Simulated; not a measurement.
# Layer-resolved density of states of 2H-MoS₂ monolayer

The density of states of 2H-MoS₂ monolayer, projected onto the atoms of each layer (PBE-D3(BJ), 54 × 54 k-points in the plane). Symbols along the top name the layers, the dashed line is the valence edge. The brightest or darkest 1 % of values share one colour.

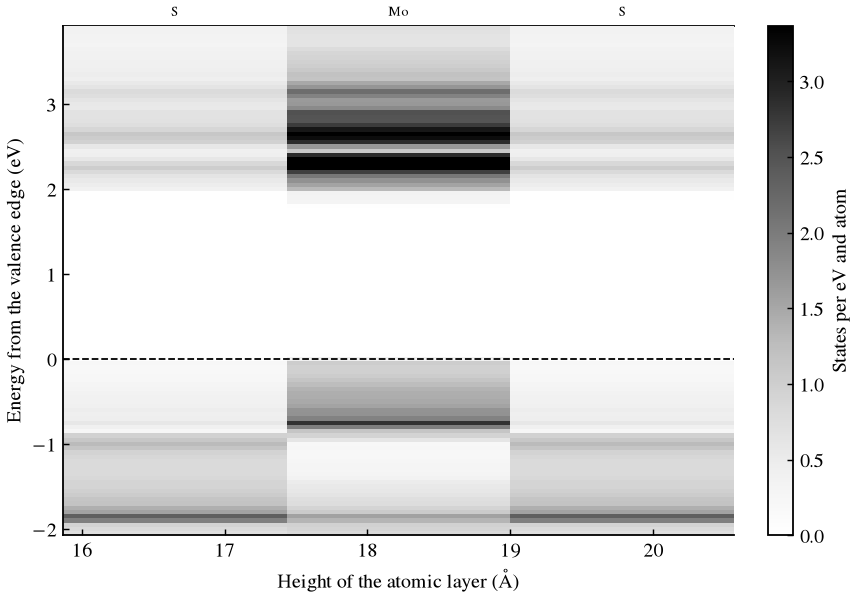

On this mesh of k-points the gap is 1.78 eV, and no layer has states in it. In the top 1 eV of the valence band the Mo layer at 18.2 Å has the most states per atom (1.30 per eV), in the lowest 1 eV of the conduction band the Mo layer at 18.2 Å (2.05).

Unless a measurement is named, the values are calculated.

Cost of the run (SCF, bands and DOS, PBE-D3(BJ), MoS2, 3 atoms, k-mesh 54×54×1, cutoff 420 eV): 59 s of wall time on 4 threads of Arm Neoverse V2, shared host.
